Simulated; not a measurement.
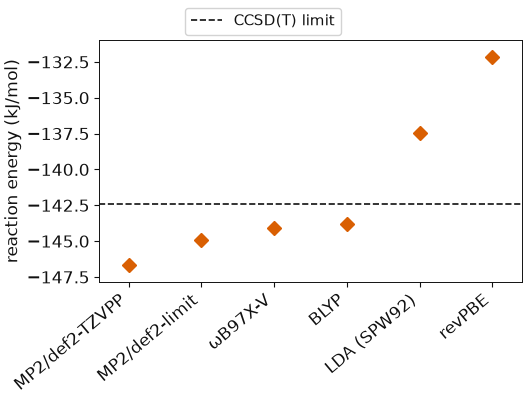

Electronic reaction energy of CH₆B₂ClNO (CB(N)B(O)Cl) + SiH₄O (O[SiH3]) → BSiH₄O₂Cl (OB(Cl)O[SiH3]) + CH₆BN (CBN) (SMILES in brackets) at several levels (functionals in def2-TZVPP unless a basis is named), isolated molecules at PBE0-D4 triple-zeta geometries, minima by their frequencies, no zero-point or thermal terms. The line is frozen-core CCSD(T) at the basis limit (MP2 extrapolated from triple and quadruple zeta, plus CCSD(T) less MP2 in a smaller set). No dispersion term is added to BLYP and revPBE. The distance of MP2/def2-TZVPP to the limit includes basis error.

**What range do the values span, the line included?**

From −146.7 kJ/mol (MP2/def2-TZVPP) to −132.1 kJ/mol (revPBE).

**Which level comes closest to the line (CCSD(T) limit), and which misses most?**

Closest BLYP (−143.8 kJ/mol), against −142.4 kJ/mol; farthest revPBE (−132.1 kJ/mol).

Note: one conformer of each flexible molecule.
